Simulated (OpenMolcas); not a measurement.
# How methods differ on CH3AlO (SMILES [CH3][Al]=[O])

CH3AlO: 6 atoms, total charge 0, spin state singlet. As SMILES, `[CH3][Al]=[O]`. The shape is that of a PBE0-D4/def2-TZVP optimisation.

Each level gives the HOMO–LUMO gap (eV). The values are calculated.

```json
{"level": "HF/aug-cc-pVDZ", "kind": "Hartree–Fock", "program": "OpenMolcas", "value (eV)": "10.83", "CPU time": "12 s"}
{"level": "SVWN5/aug-cc-pVDZ", "kind": "LDA", "program": "OpenMolcas", "value (eV)": "3.69", "CPU time": "29 s"}
{"level": "BLYP/aug-cc-pVDZ", "kind": "GGA", "program": "OpenMolcas", "value (eV)": "3.57", "CPU time": "40 s"}
{"level": "revPBE/aug-cc-pVDZ", "kind": "GGA", "program": "OpenMolcas", "value (eV)": "3.65", "CPU time": "40 s"}
{"level": "M06-L/aug-cc-pVDZ", "kind": "meta-GGA", "program": "OpenMolcas", "value (eV)": "4.14", "CPU time": "55 s"}
{"level": "TPSS/aug-cc-pVDZ", "kind": "meta-GGA", "program": "OpenMolcas", "value (eV)": "3.85", "CPU time": "58 s"}
{"level": "r2SCAN/aug-cc-pVDZ", "kind": "meta-GGA", "program": "OpenMolcas", "value (eV)": "4.23", "CPU time": "56 s"}
{"level": "PBE0/aug-cc-pVDZ", "kind": "global hybrid", "program": "OpenMolcas", "value (eV)": "5.68", "CPU time": "38 s"}
```

The values span 3.57 to 10.83 eV. Orbital gaps aren't excitation energies; they tend to grow with the share of exact exchange. CPU times are rough (shared hosts): they show what a rung costs within a factor of a few.

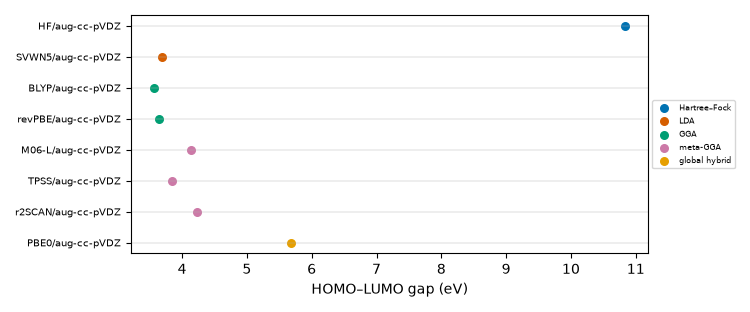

The values of the table, level by level.

Hardware used for the timed runs behind this: one thread of Arm Neoverse V1. The machines were shared with other jobs.
